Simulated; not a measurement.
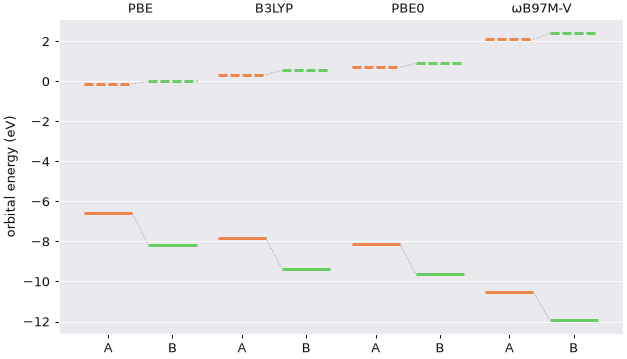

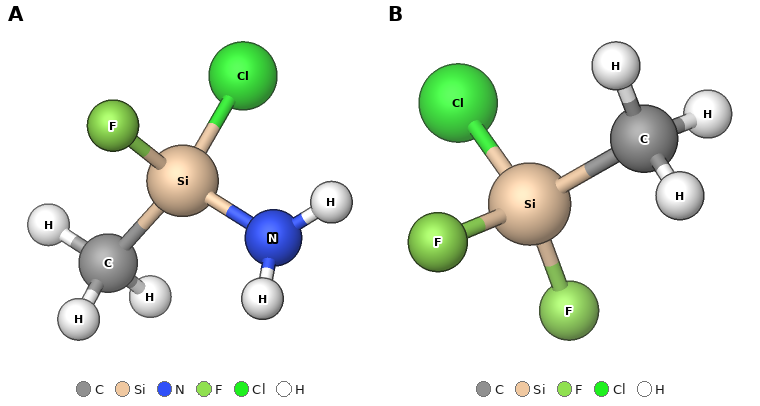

One change: A, CH₅ClFNSi (SMILES C[Si@](N)(F)Cl), becomes B, CH₃ClF₂Si (SMILES C[Si](F)(F)Cl). NH₂ on Si is replaced by F. HOMO (solid) and LUMO (dashed) computed in def2-TZVPP at PBE0-D4/def2-TZVP geometries, both minima by their frequencies, gas phase. Empty levels above zero depend strongly on the basis.

What does the change do to HOMO and LUMO?

Answer. PBE: the HOMO falls by 1.60 eV, the LUMO rises by 0.13 eV, and the separation goes from 6.48 to 8.20 eV. B3LYP: the HOMO falls by 1.51 eV, the LUMO rises by 0.20 eV, and the separation goes from 8.19 to 9.91 eV. PBE0: the HOMO falls by 1.52 eV, the LUMO rises by 0.20 eV, and the separation goes from 8.82 to 10.54 eV. ωB97M-V: the HOMO falls by 1.37 eV, the LUMO rises by 0.31 eV, and the separation goes from 12.63 to 14.31 eV.

Do the functionals agree on the effect?

Answer. They agree on the direction for both levels; the HOMO shift lies between −1.60 and −1.37 eV and the LUMO shift between 0.13 and 0.31 eV, while the separations themselves differ by up to 6.2 eV between functionals.
